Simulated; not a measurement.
# Wannier-function calculation of GeSi

GeSi (R-3m, 4 atoms in the cell), computed with maximally localised Wannier functions of r2SCAN bands, plane waves, PAW, no spin polarisation.

The structure was built on a prototype by a generator. The geometry comes from this level: r2SCAN. It belongs to a series of runs on one base structure; here: anion s p.

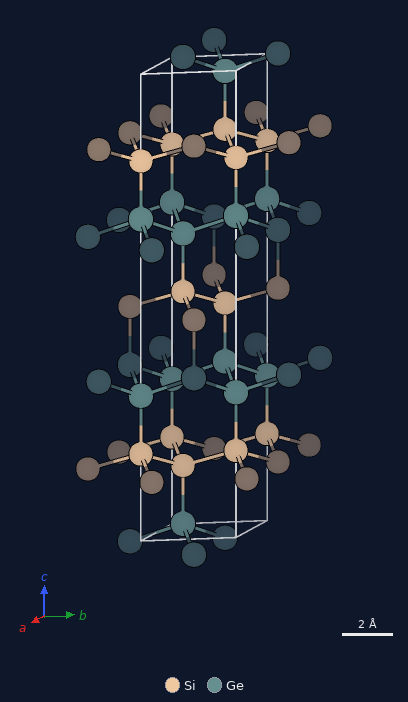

Fig. 1: The structure (ball-and-stick view of the cell 3 times as large as that of the calculation, set on its symmetry axes, seen slightly off an axis; neighbours outside the cell are drawn fainter). An atom can appear more than once, as a periodic image. Near neighbours in the periodic cell (some may lie outside the picture): Si has 1 Ge at 2.40 Å and 3 Si at 2.39 Å; Ge has 3 Ge at 2.42 Å and 1 Si at 2.40 Å.

## Input file
```yaml
crystal:
  lattice:
    - [1.9627184941, 1.1331760509, 6.4105976082]
    - [-1.9627184941, 1.1331760509, 6.4105976082]
    - [0.0, -2.2663521018, 6.4105976082]
  atoms:
    - { symbol: Si, position: [0.1861189419, 0.1861189419, 0.1861189419] }
    - { symbol: Ge, position: [0.6889769731, 0.6889769731, 0.6889769731] }
    - { symbol: Si, position: [0.8138810581, 0.8138810581, 0.8138810581] }
    - { symbol: Ge, position: [0.3110230269, 0.3110230269, 0.3110230269] }
kpoints:
  mp_grid: { grid: [6, 6, 6] }
  band_path:
    path:
      - [[0.0, 0.0, 0.0], [0.5, 0.5, 0.5], [0.8125025078114, 0.1874974921886, 0.5]]
      - [[0.5, -0.1874974921886, 0.1874974921886], [0.5, -9.324024507369e-17, 1.277824430842e-17], [0.0, 0.0, 0.0], [0.3437487460943, -0.3437487460943, -4.154434923043e-18]]
      - [[0.6562512539057, -1.15801497226e-16, 0.3437487460943], [0.5, -1.15801497226e-16, 0.5], [0.0, 0.0, 0.0]]
    npoints: 10
hamiltonian:
  xc: r2scan
scf:
  occupations: { method: fixed }
  n_extra_bands: 6
output:
  forces: false
  stress: false
  eigenvalues: true
  wannier:
    kmesh: [6, 6, 6]
    projections: [{ species: Ge, l: s, shell: 4 }, { species: Ge, l: p, shell: 4 }]
    minimise: true
    write_hr: true
    conv_tol: 1.0e-08
    max_iter: 3000
  write_density: true
  write_potential: true
  elf: true
  volumetric_format: npy
```

## File wannier.win
```
! dft wannier90 interface
! projections by site (counted from 0) and shell: 1 4S, 3 4S, 1 4P, 3 4P
! states of the run's bands (counted from 1): combinations of 11-27
! their least projectability: 0.4361
num_bands = 8
num_wann  = 8
num_iter  = 2000
conv_tol = 1e-8
conv_window = 5
guiding_centres = true
write_hr = true

begin unit_cell_cart
Ang
       1.9627184940895284       1.1331760509060456             6.4105976082
      -1.9627184940895284       1.1331760509060456             6.4105976082
                      0.0       -2.266352101812092             6.4105976082
end unit_cell_cart

begin atoms_frac
Si              0.1861189419             0.1861189419             0.1861189419
Ge              0.6889769731             0.6889769731             0.6889769731
Si              0.8138810581             0.8138810581             0.8138810581
Ge              0.3110230269             0.3110230269             0.3110230269
end atoms_frac

mp_grid = 6 6 6
```

Run on 4 threads of Arm Neoverse V1, 24 GiB of memory available, shared host.

Launched with:
```bash
dft run input.yaml --threads 4 --pin off --max-ram 3686MiB --backend cpu --events-out ev --progress --plain --runs-dir out
```

## Log
```
basis.fft_grid_basis auto: the FFT boxes are laid along the combinations [[1, -1, 0], [0, 1, 0], [0, -1, 1]] of the cell's own vectors, 3.925, 6.799 and 3.925 Å long. The dense box has 30×50×30 points. Along the cell's own vectors, as sized, it would have 50×50×50, 2.78 times as many. Of the 12 symmetry operations that the crystal satisfies within crystal.symmetry.tolerance (time reversal apart; of a slab, those that keep its plane) the dense box along the cell's own vectors carries 12, and the one as laid loses 8 of those. basis.fft_grid_basis: typed keeps the cell's own vectors: state it where this run's energies or levels are differenced outside the engine with another run's, or held beside a run that keeps those vectors. Those combinations have planes normal to reciprocal vector 3, as the cell's own vectors have. Each planar average written beside output.write_density, output.write_potential has a row for each plane of the box: 30. The volumetric files lie along those combinations, not along the cell's own vectors: a cube or XSF file states them, and fields.json those of NumPy files.
scf.n_extra_bands = 6 over 18 filled bands (N_el = 36.0): the run solves 24 bands
Engine: dft, aarch64-unknown-linux-gnu
Pseudopotentials: kind: paw
Pseudopotential: Si, paw, valence charge 4, recommended cutoff 500 eV (meta_gga), Si.paw
Pseudopotential: Ge, paw, valence charge 14, recommended cutoff 500 eV (meta_gga), Ge.paw
Functional definition: r2SCAN
  parameter k0 = 0.174
  parameter k1 = 0.065
  parameter a1 = 4.9479
  exchange = r2scan_x(k0 = k0, k1 = k1, a1 = a1)
  correlation = r2scan_c
Crystal: 4 atoms, lattice volume = 85.547 Å³
Basis set: ecut = 500 eV, 2135 PW (Γ), FFT grids on a1−a2, a2, −a2+a3, exchange–correlation on 120×200×120 points (64 copies of the dense FFT grid, shifted against one another)
Bands: 24, of which v1, the nominal top of the filled ones, is band 18 counted from 1 (17 counted from 0)
Symmetry: 12 space group operations
Space group: R-3m (ITA 166), of the structure as read, at distance tolerance 4.4e-5 Å
k-points: 32 of 216
Non-local potential: Si, projectors of the file, l = 0: 2, l = 1: 2, l = 2: 2
Non-local potential: Ge, projectors of the file, l = 0: 2, l = 1: 2, l = 2: 3, l = 3: 1
PAW form: soft (Blöchl's): semilocal exchange-correlation on the pseudo side does not see the compensation charge
PAW frozen core: Si, regenerated for the run's functional (the file was generated under x = pbe(κ = 0.804, μ = 0.2195149727645171), c = pbe(β = 0.06672455060314922))
PAW frozen core: Ge, regenerated for the run's functional (the file was generated under x = pbe(κ = 0.804, μ = 0.2195149727645171), c = pbe(β = 0.06672455060314922))
PAW one-centre angular grid: Si, 302 points (default); XC on 160 Gauss nodes
PAW one-centre angular grid: Ge, 590 points (default); XC on 160 Gauss nodes
Initial density: superposition of atomic densities (neutral atoms: chi_scale 0, normalization atom), corrected by the library's trained network
Initial wavefunctions: pseudopotential atomic-orbital guess
Functional: x = r2scan, c = r2scan; τ floored in thin density (d = 2e-4 eV/Å³)
SCF iter   1: F=—  HF=-9883.842154 eV  |F-HF|=—  |Δ(HF+E_count)|=         —  Δρ=5.43e-3  dr2=2.22e-2  dr2_τ=1.59e-2  ethr=1.77e-3  ⟨swp⟩=4.1  Hψ=3088  notcnv=0  defer=122
preconditioner: auto → Resta (q_TF=auto, 2.362 Å⁻¹)  ε∞=3.9  [insulator: Δε(μ)=0.781 eV  Ē_g=9.420 eV  n_scr=22 (ndim 8)  ℏωp=16.1 eV  f_vac=0.004  ε∞_Penn≈3.9]
SCF iter   2: F=—  HF=-9883.863541 eV  |F-HF|=—  |Δ(HF+E_count)|=   2.14e-2  Δρ=1.92e-3  dr2=3.16e-3  dr2_τ=3.59e-5  ethr=6.18e-5  ⟨swp⟩=2.4  Hψ=1681  notcnv=0  defer=128
SCF iter   3: F=—  HF=-9883.862975 eV  |F-HF|=—  |Δ(HF+E_count)|=   5.66e-4  Δρ=1.24e-3  dr2=1.03e-3  dr2_τ=8.97e-6  ethr=8.77e-6  ⟨swp⟩=3.0  Hψ=1356  notcnv=0  defer=128
SCF iter   4: F=—  HF=-9883.862816 eV  |F-HF|=—  |Δ(HF+E_count)|=   1.59e-4  Δρ=1.48e-4  dr2=1.15e-5  dr2_τ=1.19e-7  ethr=2.86e-6  ⟨swp⟩=2.0  Hψ=944  notcnv=0  defer=128
SCF iter   5: F=—  HF=-9883.862815 eV  |F-HF|=—  |Δ(HF+E_count)|=   2.59e-7  Δρ=3.02e-5  dr2=8.15e-7  dr2_τ=6.38e-9  ethr=3.20e-8  ⟨swp⟩=2.0  Hψ=1257  notcnv=0  defer=85
SCF iter   6: F=-9883.862815 eV  HF=-9883.862815 eV  |F-HF|=4.10e-9  |Δ(HF+E_count)|=   7.33e-8  Δρ=5.30e-6  dr2=2.12e-8  dr2_τ=2.61e-10  ethr=2.78e-10  ⟨swp⟩=9.1  Hψ=3455  notcnv=0
SCF 1 converged in 6 iterations: F = -9883.862815 eV  dr2 = 2.12e-8
  greatest PAW one-centre occupation: 0.998 electrons in one spin orbital (limit 2), on the Ge atom at site 3 (counted from 0), in its partial waves of l = 2
NSCF: frozen V_eff on 73 k-points
NSCF: frozen V_eff on 35 k-points
the Wannier pass solved 35 of the 216 points of its mesh, and has the states at the others by symmetry: states obtained by the crystal's operations at points that were solved too leave a residual of 2.57e-13 eV (read by the count's bands and the next), within 8.33e-6 eV
NSCF: frozen V_eff on 35 k-points
the Wannier pass solved 35 of the 216 points of its mesh, and has the states at the others by symmetry: states obtained by the crystal's operations at points that were solved too leave a residual of 2.64e-13 eV (read by the count's bands and the next), within 8.33e-6 eV
NSCF: frozen V_eff on 35 k-points
the Wannier pass solved 35 of the 216 points of its mesh, and has the states at the others by symmetry: states obtained by the crystal's operations at points that were solved too leave a residual of 3.03e-13 eV (read by the count's bands and the next), within 8.33e-6 eV
SCF converged after 6 iterations
Free energy (F): -9883.862815 eV
Harris-Foulkes:  -9883.862815 eV  (|F-HF|=4.10e-9)
Internal energy: -9883.862815 eV  (E = F + TS)
E sigma→0 (E₀):  -9883.862815 eV
Fermi energy:    7.409619 eV
--- Per-component energies (eV) ---
  E_band       = -324.777203
  E_kinetic    = 302.926419
  E_local      = -6118.017438  (includes V_loc(G=0)·N_el)
  E_nonlocal   = 890.242197
  E_hartree    = 2740.588104
  E_xc         = -241.285585
  E_vxc        = -235.399146  (∫ρ·V_xc dr)
  E_paw        = -5107.673258  (= ΣΔE_a)
  E_vpaw       = -657.215157  (= ΣTr[D̂ρ^β])
  E_aug_tail   = 0.000044  (compensation charges beyond the density's cutoff)
  E_vtau       = 11.505948  (kinetic-family band-sum trace: ∫τ·v_τ [+ j·A + Jᵃ·Aᵃ] dr)
  E_ewald      = -2348.318900
  E_core_change = -2.324397  (= ΣΔE_core)
  E_smearing   = -0.000000  (= −TS)
  E_closure    = -0.000000  (closes the sum)
  Σ components = -9883.862815   (vs F -9883.862815, Δ=0.00e0)
--- Band table (eV; the first three rows and the last of 32) ---
  k-point 0: bands = ["-17.8047", "-17.8047", "-17.7173", "-17.7173", "-17.6421", "-17.6417", "-17.5109", "-17.5109", "-17.4781", "-17.4781", "-5.6548", "-3.2159", "-0.2773", "5.8266", "5.8266", "7.2972", "7.4096", "7.4096", "8.2260", "9.5630", "9.9053", "9.9053", "10.1994", "11.1616"]
  k-point 1: bands = ["-17.8110", "-17.8045", "-17.7102", "-17.6983", "-17.6511", "-17.6304", "-17.5305", "-17.5251", "-17.4741", "-17.4667", "-5.3169", "-2.9329", "-0.1375", "4.0165", "4.9993", "5.4237", "6.5306", "6.5785", "9.2988", "9.8551", "10.4023", "11.1027", "11.5766", "12.0139"]
  k-point 2: bands = ["-17.8177", "-17.7917", "-17.7108", "-17.6826", "-17.6630", "-17.5888", "-17.5613", "-17.5363", "-17.4867", "-17.4559", "-4.3381", "-2.2692", "-0.3010", "2.2575", "2.7246", "4.8660", "5.0788", "5.4934", "8.8505", "9.6565", "11.2284", "12.3642", "12.7584", "13.6226"]
  k-point 31: bands = ["-17.8047", "-17.8047", "-17.7173", "-17.7173", "-17.6423", "-17.6415", "-17.5109", "-17.5109", "-17.4781", "-17.4781", "-5.1245", "-4.4545", "2.6070", "3.1151", "6.0984", "6.0984", "6.7626", "6.7626", "8.9437", "9.0489", "10.6614", "10.6614", "11.5479", "11.5479"]
Wannier search: line search 1 of at most 3000: gauge-dependent spread (as the search counts it) 6.0440294 Å², largest recent change 3.1e0 Å² and fall left 4.3e-2 Å² against conv_tol 1.0e-8 Å², 0 stops escaped
WARN: [file] a band of the set crosses the run's gap, since the projections lie in filled bands at some points and in empty ones at others. For the bands on one side, type output.wannier.disentanglement.window
```

## File rho_z.tsv
```
# z_ang	rho[e/angstrom^3]
# format = dft-planar-average/11
# lattice	1.962718494	1.133176051	6.410597608
# lattice	-1.962718494	1.133176051	6.410597608
# lattice	0.000000000	-2.266352102	6.410597608
# sites	4
# site	14	0.000000000	-0.000000000	3.579400931
# site	32	0.000000000	-0.000000000	13.250262408
# site	14	0.000000000	-0.000000000	15.652391893
# site	32	0.000000000	-0.000000000	5.981530417
0.000000	2.088608e-1
0.226647	2.084629e-1
0.453295	2.085749e-1
0.679942	2.128757e-1
0.906589	2.279141e-1
1.133237	2.673971e-1
1.359884	3.550274e-1
1.586531	5.090080e-1
1.813179	6.996887e-1
2.039826	8.287247e-1
2.266473	8.054381e-1
2.493121	6.508931e-1
2.719768	4.715029e-1
2.946415	3.456034e-1
3.173063	2.835804e-1
3.399710	2.663840e-1
3.626357	2.835804e-1
3.853005	3.456034e-1
4.079652	4.715029e-1
4.306299	6.508931e-1
4.532947	8.054381e-1
4.759594	8.287247e-1
4.986241	6.996887e-1
5.212889	5.090080e-1
5.439536	3.550274e-1
5.666183	2.673971e-1
5.892831	2.279141e-1
6.119478	2.128757e-1
6.346125	2.085749e-1
6.572773	2.084629e-1
```

## File v_z.tsv
```
# z_ang	v_es[eV]	v_tot[eV]
# format = dft-planar-average/11
# xc	r2scan
# density_cutoff_ev	2000
# datasets	Si=:simpson_from_first_knot:soft:shift=0	Ge=:simpson_from_first_knot:soft:shift=0
# lattice	1.962718494	1.133176051	6.410597608
# lattice	-1.962718494	1.133176051	6.410597608
# lattice	0.000000000	-2.266352102	6.410597608
# sites	4
# site	14	0.000000000	-0.000000000	3.579400931
# site	32	0.000000000	-0.000000000	13.250262408
# site	14	0.000000000	-0.000000000	15.652391893
# site	32	0.000000000	-0.000000000	5.981530417
0.000000	4.603791e0	-5.125702e0
0.226647	4.423437e0	-5.314440e0
0.453295	3.899613e0	-5.864274e0
0.679942	3.170728e0	-6.625972e0
0.906589	2.450503e0	-7.357763e0
1.133237	1.869965e0	-7.944540e0
1.359884	1.495851e0	-8.345652e0
1.586531	1.368481e0	-8.484847e0
1.813179	1.507677e0	-8.330056e0
2.039826	1.901975e0	-7.911877e0
2.266473	2.501801e0	-7.304565e0
2.493121	3.216314e0	-6.629242e0
2.719768	3.896304e0	-5.999764e0
2.946415	4.362358e0	-5.559909e0
3.173063	4.570961e0	-5.374727e0
3.399710	4.622569e0	-5.337776e0
3.626357	4.570961e0	-5.374727e0
3.853005	4.362358e0	-5.559909e0
4.079652	3.896304e0	-5.999764e0
4.306299	3.216314e0	-6.629242e0
4.532947	2.501801e0	-7.304565e0
4.759594	1.901975e0	-7.911877e0
4.986241	1.507677e0	-8.330056e0
5.212889	1.368481e0	-8.484847e0
5.439536	1.495851e0	-8.345652e0
5.666183	1.869965e0	-7.944540e0
5.892831	2.450503e0	-7.357763e0
6.119478	3.170728e0	-6.625972e0
6.346125	3.899613e0	-5.864274e0
6.572773	4.423437e0	-5.314440e0
```

## File wannier.spreads.toml
```
omega_i_ang2 = 43.26023382874831
omega_d_ang2 = 0.10933038561057819
omega_od_ang2 = 4.462554341531317
omega_total_ang2 = 47.832118555890204
least_projectability = 0.4361251932712718
b_vectors_match_mmn = true
n_iter = 41
converged = true
rejected_fitted_steps = 1

[[wannier]]
r = [0.00000019469087274081241, 0.0000008520151292677186, 12.809394269510813]
spread = 5.484863885296107

[[wannier]]
r = [-0.0000006577751935487112, -0.0000004864424543573778, 6.422398519666987]
spread = 5.484864097483445

[[wannier]]
r = [0.0000005267204498408359, -0.60764917730657, 5.492330630664467]
spread = 6.143729554419544

[[wannier]]
r = [0.5262398673550763, 0.3038254564866844, 5.492331849817839]
spread = 6.143731411124836

[[wannier]]
r = [-0.5262402877681552, -0.30382446482556885, 13.7394611817245]
spread = 6.143731445183278

[[wannier]]
r = [0.5262395967247514, -0.3038252684475694, 13.739461416153137]
spread = 6.143731451589645

[[wannier]]
r = [0.0000004918997492378829, 0.6076488955133409, 13.739462150569151]
spread = 6.143732533597813

[[wannier]]
r = [-0.5262397365409327, 0.30382428185346255, 5.492331283754635]
spread = 6.143734177194869

[[curvature_check]]
after_line_search = 19
omega_tilde_before_ang2 = 4.9763816484021435
krylov_steps = 46
lowest_ritz_value_ang2 = -0.8984273217795434
residual_ang2 = 3.130108606196206e-17
settled = true
first_negative_step = 4
curvature_along_ang2 = -0.8969655239988
angle_rad = 0.5249176674873649
omega_tilde_after_ang2 = 4.846284886396091
outcome = "escaped"

[[curvature_check]]
after_line_search = 41
omega_tilde_before_ang2 = 4.571884727141895
krylov_steps = 46
lowest_ritz_value_ang2 = 0.3740268474450044
residual_ang2 = 4.323424531572008e-9
settled = true
outcome = "no-negative-curvature"
```

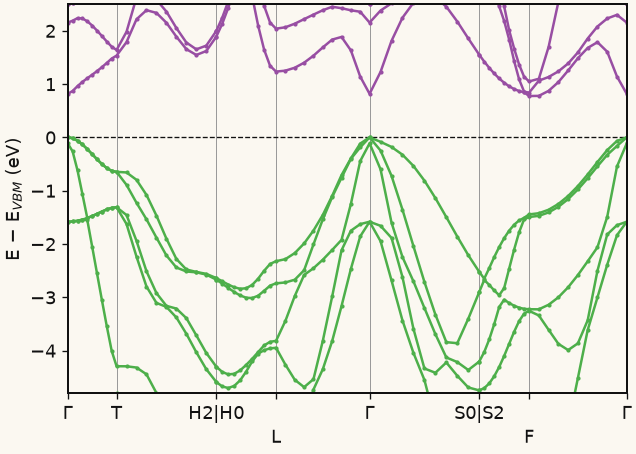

Fig. 2: Band structure along Γ–T–H2|H0–L–Γ–S0|S2–F–Γ, with energies from the valence-band top. There is a gap of 0.78 eV on this path.

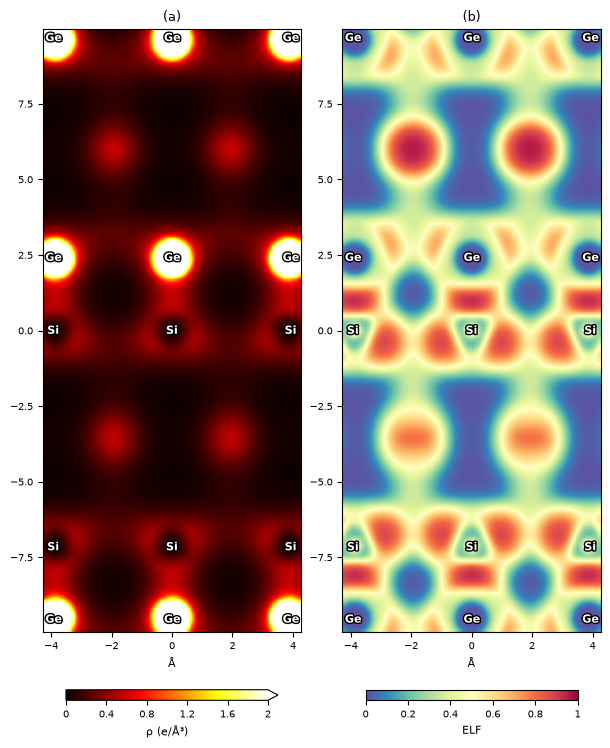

Fig. 3: (a) valence electron density; (b) ELF on the (010) plane of the conventional cell. Away from the nuclei the density in this plane falls to 0.02 e/Å³ at its lowest. In a PAW calculation such maps are meaningful between the atoms, not at the nuclei.

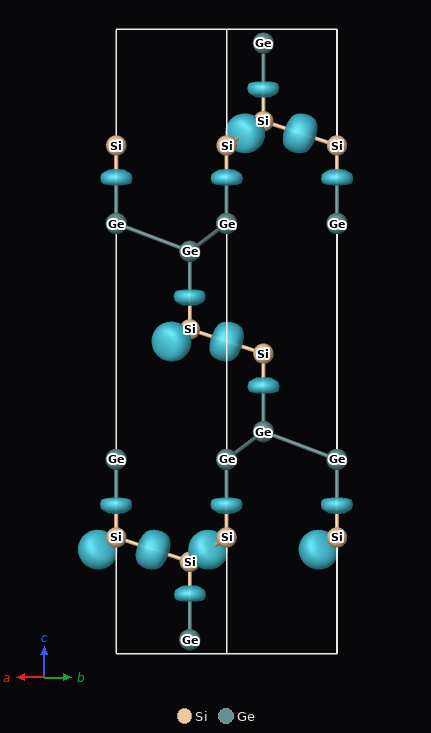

Fig. 4: Isosurface of the ELF at 0.85 (cyan), seen along [110]. Core shells and regions of very low density are left out. Sticks mark near contacts. The outline is the cell set on symmetry axes. Along the contacts the grid gives the following. Si–Si (2.39 Å): the ELF peaks at about 0.95 between the atoms, which marks a covalent bond. Si–Ge (2.40 Å): the ELF peaks at about 0.95 between the atoms, which marks localised, shared-pair bonding.

## Key numbers

```tsv
quantity	value
outcome	converged
space group (tolerance 0.01 Å)	R-3m (166)
electrons treated	36
free energy	−9883.8628 eV
total spread of the Wannier functions	47.832 Å²
Fermi energy	7.410 eV
gap on the k-point mesh	0.75 eV
wall time	15 s (CPU time 56 s)
peak memory	0.74 GiB
```
